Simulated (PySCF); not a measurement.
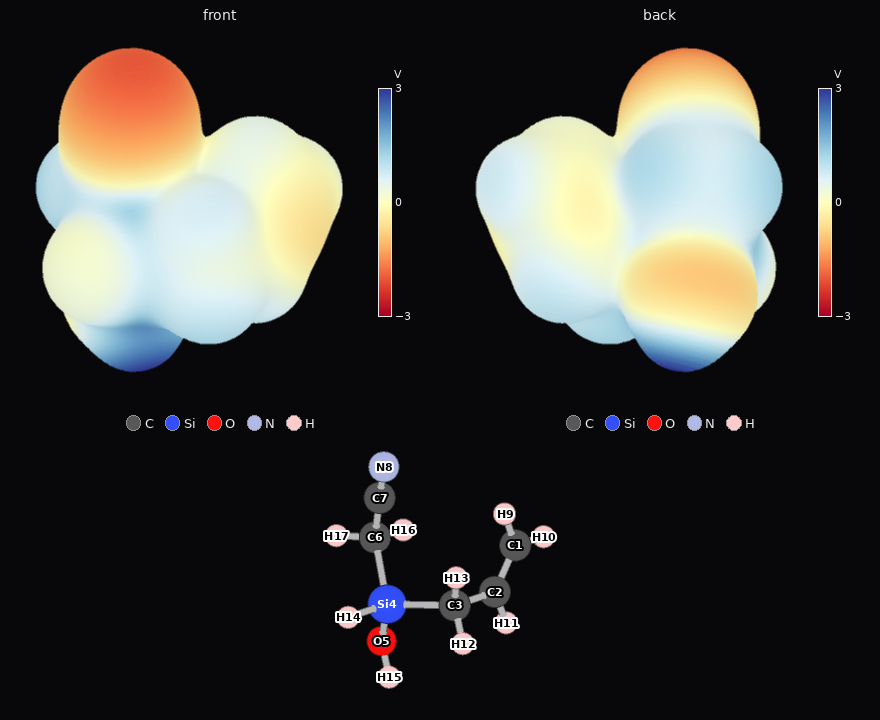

The picture shows: C₅H₉NOSi. The electrostatic potential painted on the density surface at 0.002 e/bohr³, seen from the front and from behind; red is negative and blue positive. The bare structure is drawn below in the same view.

Geometry: GFN2-xTB.

Method: B3LYP/def2-SVPD, SCF density, gas phase in PySCF 2.14.0.

| atom | x (Å) | y (Å) | z (Å) |
| --- | --- | --- | --- |
| C | 2.3009 | 0.2223 | 0.0092 |
| C | 1.5081 | -0.8276 | 0.1307 |
| C | 0.3050 | -0.8699 | 1.0128 |
| Si | -1.2856 | -0.5274 | 0.0104 |
| O | -1.4749 | -1.5291 | -1.2591 |
| C | -1.1176 | 1.1622 | -0.8696 |
| C | -0.8948 | 2.2096 | 0.0715 |
| N | -0.7111 | 3.0306 | 0.8480 |
| H | 2.1315 | 1.1237 | 0.5761 |
| H | 3.1501 | 0.2243 | -0.6527 |
| H | 1.6932 | -1.7194 | -0.4551 |
| H | 0.2396 | -1.8430 | 1.5011 |
| H | 0.3979 | -0.1158 | 1.7934 |
| H | -2.4579 | -0.5659 | 0.8880 |
| H | -1.4973 | -2.4774 | -1.1669 |
| H | -0.2746 | 1.1325 | -1.5620 |
| H | -2.0195 | 1.3825 | -1.4402 |

**Describe the electrostatic potential map.**

The most negative region (about −2.0 V, or −46 kcal/mol for a unit charge) lies over N8, the most positive (about +2.9 V, or +67 kcal/mol for a unit charge) over H15. N8 is a likely acceptor of a hydrogen bond.

**What dipole moment does the calculation give?**

Its dipole moment is 4.72 D.

Cost: the TDDFT B3LYP/def2-SVPD run behind this (17 atoms in its input) needed 98 s (wall time) on one thread of Arm Neoverse N1, with a peak memory of 0.96 GiB. The host was shared with other jobs.
